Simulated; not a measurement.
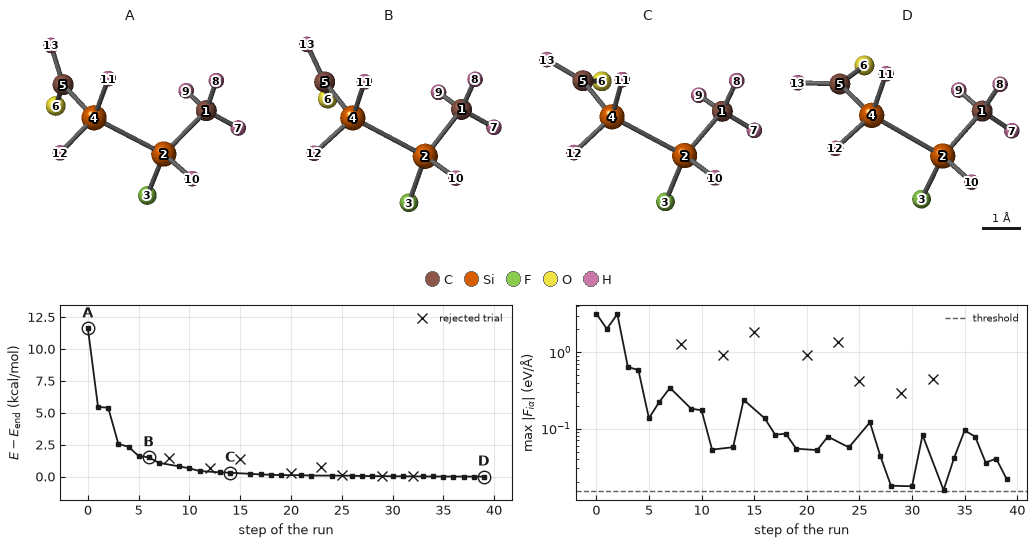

Frames of a relaxation of C2H7FOSi2, marked on the history of the run. A ball-and-stick model, seen from a free direction.

The run was meant to prepare an end point of a later path (torsion) calculation, from a guessed geometry; whether the relaxed structure still is that end point isn't judged here.

Theory: RKS B3LYP-D4/def2-SVP.

Input file:
```yaml
crystal:
  periodic: [false, false, false]
  atoms:
    - { symbol: C, position_ang: [0.3844, -0.7771, 1.7681] }
    - { symbol: Si, position_ang: [0.9811, -0.7644, 0.0299] }
    - { symbol: F, position_ang: [2.2842, 0.1363, -0.0379] }
    - { symbol: Si, position_ang: [-0.5087, 0.0701, -1.4424] }
    - { symbol: C, position_ang: [-1.0011, 1.7651, -0.8583] }
    - { symbol: O, position_ang: [-0.14352, 2.60103, -0.53772] }
    - { symbol: H, position_ang: [1.1012, -1.1293, 2.4625] }
    - { symbol: H, position_ang: [-0.5327, -1.3194, 1.8477] }
    - { symbol: H, position_ang: [0.0987, 0.3028, 2.1201] }
    - { symbol: H, position_ang: [1.3585, -2.1513, -0.3244] }
    - { symbol: H, position_ang: [-1.7849, -0.8385, -1.4683] }
    - { symbol: H, position_ang: [-0.0073, 0.1127, -2.807] }
    - { symbol: H, position_ang: [-2.07892, 2.01945, -0.80756] }
basis:
  gaussian: { orbitals: def2-SVP }
hamiltonian:
  xc: b3lyp
  dispersion: d4
relax:
  f_tol: 0.015
  max_steps: 40
```

Command:
```bash
dft run input.yaml --threads 2 --pin off --max-ram 3072MiB --backend cpu --events-out ev --progress --plain --runs-dir out
```

> Describe the path.

The relaxation stopped without meeting its thresholds, so the last structure isn't shown to be converged. It used up its limit of 40 steps. The atom that moves furthest after the best rigid fit is O6 (1.39 Å). By element the largest moves are O 1.39 Å, H 1.31 Å, F 0.14 Å, Si 0.11 Å, C 0.08 Å. Near-neighbour distances that change, for instance: Si2–Si4 2.255 → 2.354 Å, Si4–C5 1.859 → 1.946 Å, Si4–H11 1.567 → 1.496 Å, C1–H9 1.171 → 1.101 Å. Bond angles that change, for instance: C1–Si2–H10 107.6° → 112.2°, H8–C1–H9 103.7° → 108.2°, C1–Si2–Si4 113.9° → 110.2°. Among other motions, groups turn about Si4–C5 by about 85°. The energy falls by 11.6 kcal/mol in 31 accepted moves (39 points after the start). Largest force component: 3.2 eV/Å at the start, 0.022 eV/Å at the end. The line search rejected the trial steps at points 8, 12, 15, 20, 23, 25, 29, 32 of the run, counted from 0. Cost: 2.8 min on 2 threads of Arm Neoverse V1 (shared host), peak memory 0.32 GiB. From step 0 to 6: O6 moves most (0.41 Å), energy −10.1 kcal/mol. From step 6 to 14: H13 moves most (0.65 Å), energy −1.21 kcal/mol. From step 14 to 39: H13 moves most (0.68 Å), energy −0.30 kcal/mol.

| step | E − E(0), kcal/mol | largest force component, eV/Å | note |
| --- | --- | --- | --- |
| 0 | 0.00 | 3.2226 |  |
| 1 | -6.16 | 2.0354 |  |
| 2 | -6.21 | 3.1718 |  |
| 3 | -9.04 | 0.6447 |  |
| 4 | -9.28 | 0.5854 |  |
| 5 | -10.00 | 0.1368 |  |
| 6 | -10.10 | 0.2257 |  |
| 7 | -10.54 | 0.3428 |  |
| 8 | -10.14 | 1.3055 | rejected |
| 9 | -10.81 | 0.1830 |  |
| 10 | -10.96 | 0.1738 |  |
| 12 | -10.91 | 0.9304 | rejected |
| 13 | -11.28 | 0.0571 |  |
| 15 | -10.26 | 1.8609 | rejected |
| 16 | -11.39 | 0.1367 |  |
| 18 | -11.46 | 0.0859 |  |
| 19 | -11.50 | 0.0545 |  |
| 21 | -11.50 | 0.0523 |  |
| 22 | -11.53 | 0.0785 |  |
| 24 | -11.53 | 0.0567 |  |
| 25 | -11.52 | 0.4273 | rejected |
| 27 | -11.57 | 0.0433 |  |
| 28 | -11.57 | 0.0178 |  |
| 30 | -11.58 | 0.0175 |  |
| 31 | -11.59 | 0.0824 |  |
| 33 | -11.60 | 0.0156 |  |
| 34 | -11.60 | 0.0413 |  |
| 36 | -11.60 | 0.0785 |  |
| 37 | -11.61 | 0.0358 |  |
| 39 | -11.61 | 0.0217 |  |
